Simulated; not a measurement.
Geometry relaxation of C2H6S

The run: geometry relaxation of C2H6S. Method and program: PBE0/def2-SVP, RKS.

Figures and captions count atoms from 1; the log counts them from 0 in places.

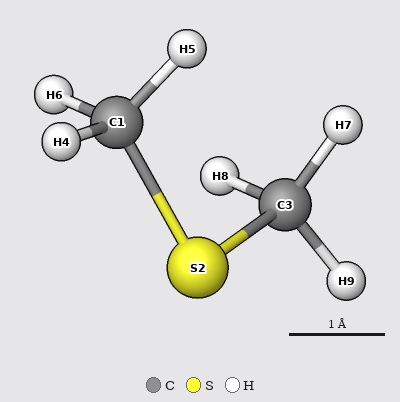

Figure 1. The structure as given in the input (ball-and-stick view, seen at an oblique angle; atoms are numbered from 1 in the order of the input). Bond lengths as drawn: C–H 1.09 Å and C–S 1.80 Å.

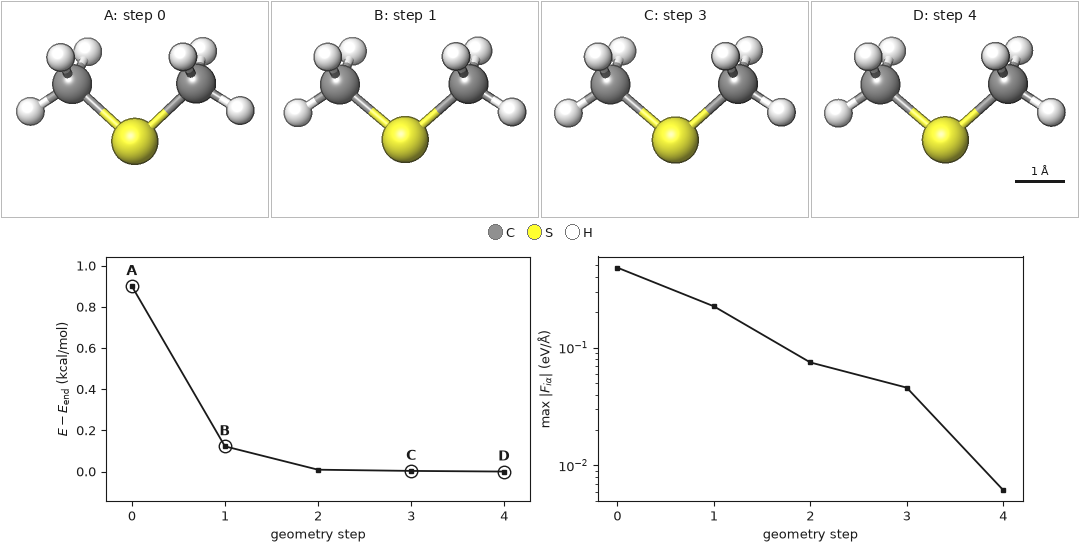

Figure 2. Frames of the relaxation (ball-and-stick view, seen at a tilt) above the curves, on which the letters mark them (the first geometry is step 0 here and step 1 in the log).

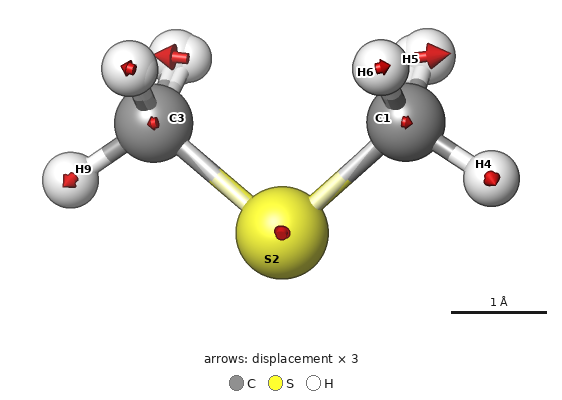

Figure 3. Start (faint) and end (solid) with the displacements as red arrows, magnified 3 times (ball-and-stick view, seen at a tilt). The two geometries are laid on each other by the best rigid fit. The energy falls by 0.90 kcal/mol in 4 geometry steps. Largest force component: 0.48 eV/Å at the start, 0.0062 eV/Å at the end. The largest moves after the best rigid fit, 0.13 Å, are those of H5 and H7. Largest moves by element: H 0.13 Å, S 0.06 Å, C 0.04 Å. Among the contacts that change: C1–H4 1.090 → 1.099 Å, C1–S2 1.799 → 1.803 Å. Among the angles that change: C1–S2–C3 96.4° → 99.8°, S2–C1–H5 109.1° → 111.6°. (Atoms are counted from 1 in the order of the input.)

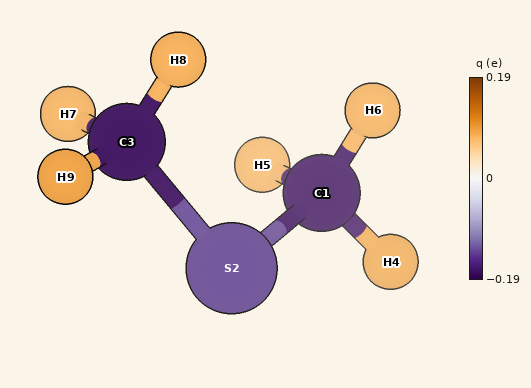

Figure 4. Mulliken charges, as the colour of each atom (ball-and-stick view, seen at a tilt; atoms are numbered from 1 in the order of the input). By element: C −0.18, S −0.14 and H +0.08 to +0.09 e.

The input and output of the run follow.

## Input file
```yaml
crystal:
  periodic: [false, false, false]
  atoms:
    - {symbol: C, position_ang: [-0.538550, 1.024850, -0.710330]}
    - {symbol: S, position_ang: [0.372860, -0.522470, -0.813650]}
    - {symbol: C, position_ang: [0.684560, -0.688070, 0.950140]}
    - {symbol: H, position_ang: [-0.871540, 1.260960, -1.720890]}
    - {symbol: H, position_ang: [-1.402420, 0.887630, -0.057570]}
    - {symbol: H, position_ang: [0.113550, 1.818420, -0.341200]}
    - {symbol: H, position_ang: [-0.268360, -0.698370, 1.482150]}
    - {symbol: H, position_ang: [1.320930, 0.128790, 1.295130]}
    - {symbol: H, position_ang: [1.197260, -1.639630, 1.089980]}
basis:
  gaussian: {orbitals: def2-SVP}
hamiltonian: {xc: {name: PBE0}}
relax: {}
```

Run as:
```bash
dft run job.yaml --threads 1 --pin off --max-ram 3480MiB --events-out events.jsonl --progress --plain --runs-dir runs
```

## Output
```
The last accepted step is kept in runs//last_step.txt (removed where the run ends without a failure and the disk answers)
Functional definition: PBE0
  name "PBE0"
  parameter a = 0.25
  parameter kappa = 0.804
  parameter beta = 0.06672455060314922
  exchange = (1 - a)*pbe_x(kappa = kappa, mu = beta*pi^2/3) + a*exact_x
  correlation = pbe_c(beta = beta)
830 factors; integrals over basis functions are off by at most 2.8e-4 eV
mean field evaluation 1: about -12990.9819 eV, gradient 4.4e1 eV
mean field evaluation 2: about -12989.3467 eV, gradient 5.0e1 eV
mean field evaluation 4: about -12995.7118 eV, gradient 6.5e-1 eV
mean field evaluation 8: about -12995.7303 eV, gradient 8.5e-3 eV
mean field -12995.73030258 eV, -477.5842797973 hartree, gradient 2.0e-5 eV, S^2 0.000000; 0 other end points of the search recorded, 0 dependent functions left out
the calculation of the forces begins
reference -12995.73032497 eV, -477.5842806202 hartree; 17, 17 occupied and 59, 59 virtual orbitals, 830 factors
relax step   1: F+E_penalty+E_count = -12995.73030258 eV  Δ(F+E_penalty+E_count) = +0.000e0 eV  max|allowed force component| = 4.791e-1 eV/Å  Δτ_max = 0.0000 Å  (23 SCF iters, accepted)
these checks for a lower state are left out or cut short: starts, cluster_reference, orbital_swaps, neighbouring_geometries, increment
830 factors; integrals over basis functions are off by at most 2.9e-4 eV
mean field evaluation 16: about -12995.7640 eV, gradient 7.8e-2 eV
mean field -12995.76404921 eV, -477.5855199631 hartree, gradient 7.1e-6 eV, S^2 0.000000; 0 other end points of the search recorded, 0 dependent functions left out
the calculation of the forces begins
reference -12995.76407198 eV, -477.5855208001 hartree; 17, 17 occupied and 59, 59 virtual orbitals, 830 factors
relax step   2: F+E_penalty+E_count = -12995.76404921 eV  Δ(F+E_penalty+E_count) = -3.375e-2 eV  max|allowed force component| = 2.250e-1 eV/Å  Δτ_max = 0.1158 Å  (27 SCF iters, accepted)
these checks for a lower state are left out or cut short: starts, cluster_reference, orbital_swaps, neighbouring_geometries, increment
830 factors; integrals over basis functions are off by at most 3.0e-4 eV
mean field -12995.76897287 eV, -477.5857009045 hartree, gradient 9.0e-6 eV, S^2 0.000000; 0 other end points of the search recorded, 0 dependent functions left out
the calculation of the forces begins
reference -12995.76899565 eV, -477.5857017415 hartree; 17, 17 occupied and 59, 59 virtual orbitals, 830 factors
relax step   3: F+E_penalty+E_count = -12995.76897287 eV  Δ(F+E_penalty+E_count) = -4.924e-3 eV  max|allowed force component| = 7.503e-2 eV/Å  Δτ_max = 0.0144 Å  (27 SCF iters, accepted)
these checks for a lower state are left out or cut short: starts, cluster_reference, orbital_swaps, neighbouring_geometries, increment
830 factors; integrals over basis functions are off by at most 3.0e-4 eV
mean field evaluation 32: about -12995.7692 eV, gradient 9.1e-6 eV
mean field -12995.76922770 eV, -477.5857102693 hartree, gradient 9.0e-6 eV, S^2 0.000000; 0 other end points of the search recorded, 0 dependent functions left out
the calculation of the forces begins
reference -12995.76925048 eV, -477.5857111063 hartree; 17, 17 occupied and 59, 59 virtual orbitals, 830 factors
relax step   4: F+E_penalty+E_count = -12995.76922770 eV  Δ(F+E_penalty+E_count) = -2.548e-4 eV  max|allowed force component| = 4.582e-2 eV/Å  Δτ_max = 0.0042 Å  (21 SCF iters, accepted)
these checks for a lower state are left out or cut short: starts, cluster_reference, orbital_swaps, neighbouring_geometries, increment
830 factors; integrals over basis functions are off by at most 3.0e-4 eV
mean field -12995.76936462 eV, -477.5857153011 hartree, gradient 2.0e-5 eV, S^2 0.000000; 0 other end points of the search recorded, 0 dependent functions left out
the calculation of the forces begins
reference -12995.76938740 eV, -477.5857161382 hartree; 17, 17 occupied and 59, 59 virtual orbitals, 830 factors
relax step   5: F+E_penalty+E_count = -12995.76936462 eV  Δ(F+E_penalty+E_count) = -1.369e-4 eV  max|allowed force component| = 6.178e-3 eV/Å  Δτ_max = 0.0068 Å  (21 SCF iters, accepted)
830 factors; integrals over basis functions are off by at most 3.0e-4 eV
mean field -12995.76936462 eV, -477.5857153011 hartree, gradient 2.0e-5 eV, S^2 0.000000; 1 other end points of the search recorded, 0 dependent functions left out
the calculation of the forces begins
reference -12995.76938740 eV, -477.5857161382 hartree; 17, 17 occupied and 59, 59 virtual orbitals, 830 factors
Total energy: -12995.76938740 eV, -477.5857161382 hartree
Atom 0 at    -0.557090     1.043867    -0.740116 Å, force     0.004226    -0.003849    -0.003345 eV/Å
Atom 1 at     0.326066    -0.527853    -0.784758 Å, force    -0.001205     0.002239     0.003183 eV/Å
Atom 2 at     0.701373    -0.719222     0.968747 Å, force     0.002075    -0.000910    -0.006178 eV/Å
Atom 3 at    -0.848048     1.278344    -1.773865 Å, force    -0.000048     0.001007     0.002295 eV/Å
Atom 4 at    -1.469209     0.979687    -0.126529 Å, force    -0.001346     0.000625     0.000931 eV/Å
Atom 5 at     0.081833     1.858055    -0.363798 Å, force    -0.001251    -0.000271    -0.000154 eV/Å
Atom 6 at    -0.215319    -0.776996     1.576127 Å, force    -0.000923     0.000070     0.001460 eV/Å
Atom 7 at     1.336445     0.100362     1.339836 Å, force    -0.000792    -0.000900     0.000454 eV/Å
Atom 8 at     1.252238    -1.664134     1.078116 Å, force    -0.000736     0.001989     0.001354 eV/Å
Dipole moment:    -0.070731     0.192144     0.250330 e Å
```

## Trajectory as extended XYZ (Å, eV, eV/Å), 5 frames, from step=1 to step=5
```
9
Properties=species:S:1:pos:R:3:forces:R:3 step=1 energy=-12995.73030
C    -0.5385    1.0249   -0.7103    0.2059  -0.3900  -0.2310
S     0.3729   -0.5225   -0.8136    0.0336  -0.0711  -0.0986
C     0.6846   -0.6881    0.9501    0.0249  -0.1350  -0.4791
H    -0.8715    1.2610   -1.7209   -0.1586   0.1920  -0.2346
H    -1.4024    0.8876   -0.0576   -0.2917   0.1589   0.1542
H     0.1135    1.8184   -0.3412    0.0482   0.3256   0.1178
H    -0.2684   -0.6984    1.4822   -0.1652  -0.0186   0.3254
H     1.3209    0.1288    1.2951    0.1514   0.1810   0.2583
H     1.1973   -1.6396    1.0900    0.1515  -0.2428   0.1876
9
Properties=species:S:1:pos:R:3:forces:R:3 step=2 energy=-12995.76405
C    -0.5599    1.0510   -0.7478    0.0687  -0.1850   0.2250
S     0.3387   -0.5159   -0.7817    0.0561  -0.1091  -0.1541
C     0.7084   -0.7256    0.9742   -0.1943   0.1837  -0.1327
H    -0.8663    1.2845   -1.7746    0.0091  -0.0345  -0.0792
H    -1.4592    0.9666   -0.1200   -0.0529   0.0705   0.0002
H     0.0781    1.8630   -0.3744    0.0141   0.1096   0.0221
H    -0.2205   -0.7675    1.5618    0.0101  -0.0177   0.0856
H     1.3440    0.0905    1.3431    0.0594   0.0455   0.0839
H     1.2451   -1.6745    1.0932    0.0297  -0.0630  -0.0509
9
Properties=species:S:1:pos:R:3:forces:R:3 step=3 energy=-12995.76897
C    -0.5561    1.0442   -0.7407    0.0025  -0.0640   0.0209
S     0.3350   -0.5269   -0.7903   -0.0186   0.0596   0.0750
C     0.7026   -0.7190    0.9683   -0.0477   0.0059  -0.0470
H    -0.8559    1.2788   -1.7718    0.0047  -0.0023  -0.0031
H    -1.4640    0.9729   -0.1201    0.0235   0.0050  -0.0203
H     0.0809    1.8606   -0.3662    0.0025  -0.0020  -0.0025
H    -0.2198   -0.7697    1.5693    0.0282  -0.0015  -0.0140
H     1.3391    0.0983    1.3417    0.0017  -0.0010  -0.0036
H     1.2465   -1.6671    1.0834    0.0032   0.0003  -0.0053
9
Properties=species:S:1:pos:R:3:forces:R:3 step=4 energy=-12995.76923
C    -0.5566    1.0441   -0.7403    0.0130  -0.0407   0.0037
S     0.3314   -0.5272   -0.7880   -0.0118   0.0360   0.0458
C     0.7020   -0.7190    0.9686   -0.0183   0.0029  -0.0386
H    -0.8528    1.2784   -1.7726    0.0028   0.0003   0.0007
H    -1.4659    0.9754   -0.1227    0.0049   0.0035  -0.0059
H     0.0814    1.8595   -0.3651   -0.0006  -0.0009  -0.0021
H    -0.2180   -0.7725    1.5718    0.0083  -0.0012  -0.0014
H     1.3380    0.0992    1.3409    0.0003  -0.0022  -0.0009
H     1.2486   -1.6660    1.0812    0.0014   0.0023  -0.0012
9
Properties=species:S:1:pos:R:3:forces:R:3 step=5 energy=-12995.76937
C    -0.5571    1.0439   -0.7401    0.0042  -0.0038  -0.0033
S     0.3261   -0.5279   -0.7848   -0.0012   0.0022   0.0032
C     0.7014   -0.7192    0.9687    0.0021  -0.0009  -0.0062
H    -0.8480    1.2783   -1.7739    0.0000   0.0010   0.0023
H    -1.4692    0.9797   -0.1265   -0.0013   0.0006   0.0009
H     0.0818    1.8581   -0.3638   -0.0013  -0.0003  -0.0002
H    -0.2153   -0.7770    1.5761   -0.0009   0.0001   0.0015
H     1.3364    0.1004    1.3398   -0.0008  -0.0009   0.0005
H     1.2522   -1.6641    1.0781   -0.0007   0.0020   0.0014
```

## Key numbers

- outcome: converged
- total energy: −477.585716 hartree
- basis functions: 76
- largest force: 0.007 eV/Å
- SCF solution under orbital rotations: stable
- dipole moment: 1.55 D
- hardware: 1 thread of Arm Neoverse V2, 24 GiB of memory available, shared host
- wall time: 15 s
- peak memory: 0.14 GiB
